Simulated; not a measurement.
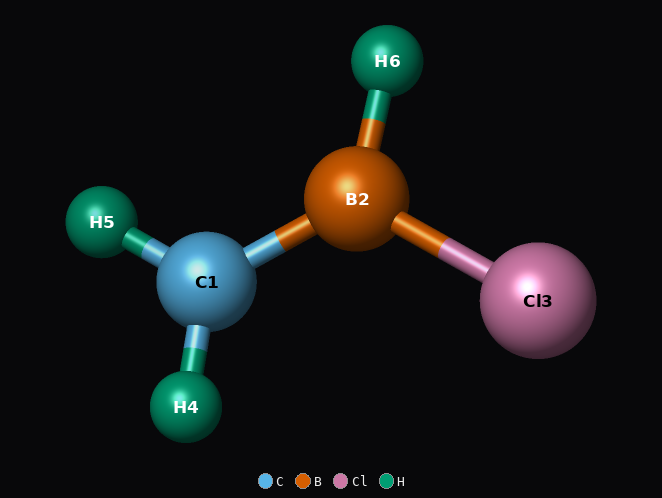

The species has charge −1 and is a spin singlet. The geometry was computed by an optimisation with PBE0-D4/def2-TZVPD. No frequency run is at hand to confirm it as a minimum.

Which atoms are bonded, and how long are the bonds?

```json
{"bond": "C1–B2", "length (Å)": "1.435"}
{"bond": "C1–H4", "length (Å)": "1.090"}
{"bond": "C1–H5", "length (Å)": "1.091"}
{"bond": "B2–Cl3", "length (Å)": "1.879"}
{"bond": "B2–H6", "length (Å)": "1.208"}
```

The PBE0-D4/def2-TZVPD run behind this (6 atoms in its input) needed 8.5 s of wall time on 2 threads of AMD EPYC 9R45. The host was shared, so the time is rough. The program was a development build.
